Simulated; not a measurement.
# One shape, several levels: triplet SnHBrOF2

Wanted: a comparison of 6 runs (U-r2SCAN/def2-SVP, U-revPBE/def2-SVP, UB2PLYP/def2-SVP, UB3LYP/def2-SVP, UPBE0/def2-SVP, USVWN5/def2-SVP) of triplet SnHBrOF2. 

Program for the calculation: unnamed code.

84 further runs of the same task are left out: 2 that didn't finish, 82 set aside as unsound or not needed. Runs told in other sessions of the task aren't counted.

## 1. Starting point

SnHBrOF2 has 6 atoms, charge 0, and is taken as a triplet. SMILES of the parent species: `[OH][Sn]([F])([F])[Br]`. Geometry: relaxed at PBE0-D4/def2-TZVP. This is one conformer, not always the lowest. That shape belongs to the parent species and isn't relaxed for this state.

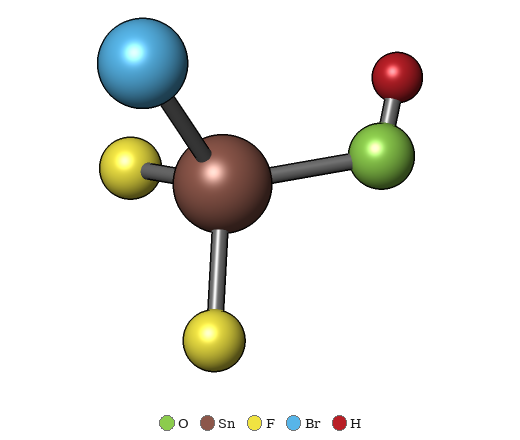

The structure, seen from a chosen angle (oxygen green, tin brown, fluorine yellow, bromine blue, hydrogen red).

## 2. A single-point energy at U-r2SCAN/def2-SVP (core potential) (run 1)

The input, molecule.yaml:

```yaml
crystal:
  periodic: [false, false, false]
  atoms:
    - {symbol: O, position_ang: [-0.508100, 0.063600, 1.499700]}
    - {symbol: Sn, position_ang: [-0.078900, -0.013200, -0.374900]}
    - {symbol: F, position_ang: [-1.653500, 0.495100, -1.280000]}
    - {symbol: F, position_ang: [0.253500, -1.809000, -0.879000]}
    - {symbol: Br, position_ang: [1.795600, 1.350200, -1.085700]}
    - {symbol: H, position_ang: [0.233500, -0.150700, 2.073700]}
basis:
  gaussian:
    orbitals: def2-SVP
magnetization:
  spin_polarized: true
  initial_magnetization: 2
hamiltonian:
  xc: r2scan
accuracy: high
output: {orbitals: {seedname: orbitals}}
```

Command:

```
$ dft run molecule.yaml --threads 1 --pin off --max-ram 2610MiB --events-out events.jsonl --progress --plain --runs-dir runs
```

The program printed:

```text
Warning: RAYON_NUM_THREADS=1 ignored (pool sized by the plan → 1); use --threads N
Functional definition: r2SCAN
  name "r2SCAN"
  parameter k0 = 0.174
  parameter k1 = 0.065
  parameter a1 = 4.9479
  exchange = r2scan_x(k0 = k0, k1 = k1, a1 = a1)
  correlation = r2scan_c
2159 factors; integrals over basis functions are off by at most 1.1e-8 eV
mean field evaluation 1: about -83345.0847 eV, gradient 5.5e1 eV
mean field evaluation 2: about -83235.7938 eV, gradient 1.5e2 eV
mean field evaluation 4: about -83349.4495 eV, gradient 4.0e1 eV
mean field evaluation 8: about -83356.0254 eV, gradient 1.3e1 eV
mean field evaluation 16: about -83357.1324 eV, gradient 2.3e-1 eV
mean field evaluation 32: about -83353.4772 eV, gradient 2.3e1 eV
mean field evaluation 64: about -83357.0777 eV, gradient 2.7e-1 eV
mean field evaluation 96: about -83356.9596 eV, gradient 7.5e-1 eV
mean field -83357.13282516 eV, -3063.3181298307 hartree, gradient 1.9e-8 eV, S^2 2.005286; 10 other end points of the search recorded, 0 dependent functions left out
reference -83357.13282823 eV, -3063.3181299435 hartree; 43, 41 occupied and 62, 64 virtual orbitals, 2159 factors
Total energy: -83357.13282823 eV, -3063.3181299435 hartree
```

It took 2.8 min on 1 thread of Arm Neoverse V2, shared host; peak memory 0.55 GiB.

## 3. The energy at U-revPBE/def2-SVP (core potential) (run 2)

The input, in.yaml:

```yaml
crystal:
  periodic: [false, false, false]
  atoms:
    - symbol: O
      position_ang: [-0.508100, 0.063600, 1.499700]
    - symbol: Sn
      position_ang: [-0.078900, -0.013200, -0.374900]
    - symbol: F
      position_ang: [-1.653500, 0.495100, -1.280000]
    - symbol: F
      position_ang: [0.253500, -1.809000, -0.879000]
    - symbol: Br
      position_ang: [1.795600, 1.350200, -1.085700]
    - symbol: H
      position_ang: [0.233500, -0.150700, 2.073700]
basis:
  gaussian:
    orbitals: def2-SVP
magnetization:
  spin_polarized: true
  initial_magnetization: 2
hamiltonian:
  xc: {name: revPBE}
accuracy: high
output: {orbitals: {seedname: orbitals}}
```

Command:

```
$ dft run in.yaml --threads 1 --pin off --max-ram 2610MiB --events-out events.jsonl --progress --plain --runs-dir runs
```

The program printed, cut to the lines that bear on the results:

```text
Warning: RAYON_NUM_THREADS=1 ignored (pool sized by the plan → 1); use --threads N
Functional definition: revPBE
  name "revPBE"
[...]
2159 factors; integrals over basis functions are off by at most 1.1e-8 eV
[...]
mean field -83351.21982971 eV, -3063.1008312558 hartree, gradient 3.6e-8 eV, S^2 2.002117; 10 other end points of the search recorded, 0 dependent functions left out
reference -83351.21983444 eV, -3063.1008314297 hartree; 43, 41 occupied and 62, 64 virtual orbitals, 2159 factors
Total energy: -83351.21983444 eV, -3063.1008314297 hartree
```

Wall time 76 s (1 thread of Arm Neoverse V2, shared host); peak memory 0.37 GiB.

Runs 3 to 5 aren't shown in full; the table further down has their settings and results.

## 4. A single-point energy at USVWN5/def2-SVP (core potential) (run 6)

Changes to molecule.yaml since step 2:

```diff
@@ -12,2 +12,6 @@
     orbitals: def2-SVP
+output: {orbitals: {seedname: orbitals}}
+accuracy: high
+hamiltonian:
+  xc: {name: SVWN5}
 magnetization:
@@ -15,5 +19 @@
   initial_magnetization: 2
-hamiltonian:
-  xc: r2scan
-accuracy: high
-output: {orbitals: {seedname: orbitals}}
```

Command:

```
$ dft run molecule.yaml --threads 1 --pin off --max-ram 2610MiB --events-out events.jsonl --progress --plain --runs-dir runs
```

The program printed, cut to the lines that bear on the results:

```text
Warning: RAYON_NUM_THREADS=1 ignored (pool sized by the plan → 1); use --threads N
Functional definition: SVWN5
  name "SVWN5"
[...]
2159 factors; integrals over basis functions are off by at most 1.1e-8 eV
[...]
mean field -83204.30285688 eV, -3057.7017320884 hartree, gradient 3.3e-8 eV, S^2 2.001466; 20 other end points of the search recorded, 0 dependent functions left out
reference -83204.30286050 eV, -3057.7017322214 hartree; 43, 41 occupied and 62, 64 virtual orbitals, 2159 factors
Total energy: -83204.30286050 eV, -3057.7017322214 hartree
```

It took 59 s on 1 thread of Arm Neoverse V2, shared host; peak memory 0.34 GiB.

## 5. All runs side by side

| run | level | frozen core orbitals | energy (Eh) | HOMO energy (eV) | ⟨S²⟩ | wall time |
| --- | --- | --- | --- | --- | --- | --- |
| 1 | U-r2SCAN/def2-SVP (core potential) | – | -3063.318130 | -3.82 | 2.005 | 2.8 min |
| 2 | U-revPBE/def2-SVP (core potential) | – | -3063.100831 | -3.54 | 2.002 | 76 s |
| 3 | UB2PLYP/def2-SVP (core potential) | 16 | -3062.463681 | -5.32 | 2.013 | 2.5 min |
| 4 | UB3LYP/def2-SVP (core potential) | – | -3063.452125 | -4.45 | 2.007 | 98 s |
| 5 | UPBE0/def2-SVP (core potential) | – | -3062.792906 | -4.62 | 2.008 | 80 s |
| 6 | USVWN5/def2-SVP (core potential) | – | -3057.701732 | -3.86 | 2.001 | 59 s |

## 6. Outcome

| quantity | value |
| --- | --- |
| run 6: total energy | -3057.70173 Eh |
| run 6: HOMO energy (highest over α and β) | -3.86 eV |
| run 6: ⟨S²⟩ | 2.001 |

**Reading.** Totals of different functionals can't be ranked against each other. All runs together took 11 min, the longest 2.8 min.
